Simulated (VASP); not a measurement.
# Bands of 1T-TiTe₂ bilayer along high-symmetry lines

1T-TiTe₂ bilayer, with a = 3.748 Å in the plane. The bands below were computed with r²SCAN in VASP (a plane-wave cutoff of 350 eV and 9 × 9 × 1 k-points). Dots are the computed points. Zero is the Fermi level.

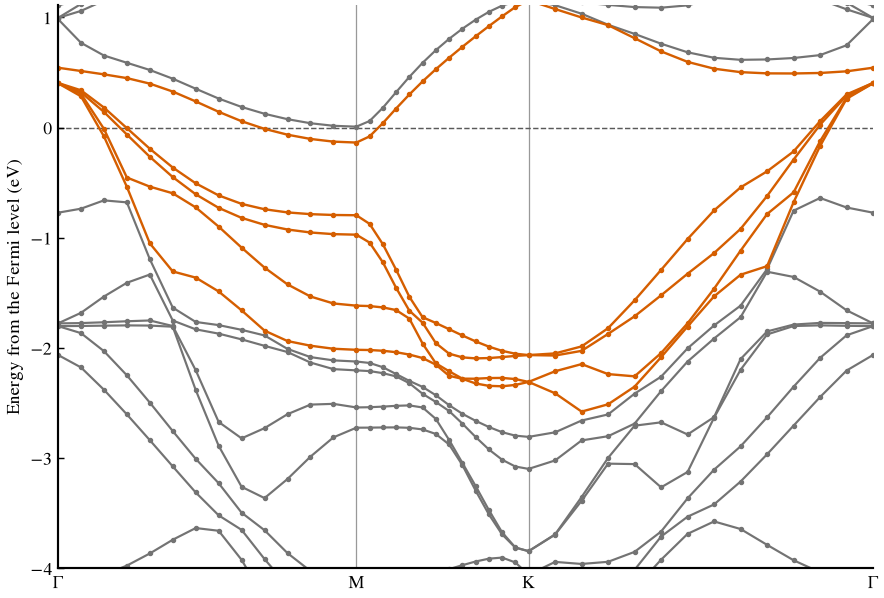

There is no gap: five bands pass through the Fermi level on the path. The lowest of them runs from −2.58 eV between K and Γ (about 15 % of the way from K) to 0.40 eV at Γ. Another, higher up, runs from −2.31 eV at K to 0.40 eV at Γ. Spin–orbit coupling is left out.

Cost of the run (VASP, SCF and bands, r2SCAN+rVV10, TiTe2, 6 atoms, k-mesh 9×9×1, cutoff 350 eV): 3.6 min of wall time on 4 MPI ranks of Intel Xeon Platinum 8259CL at 2.50GHz (Skylake/Cascade Lake), shared host.
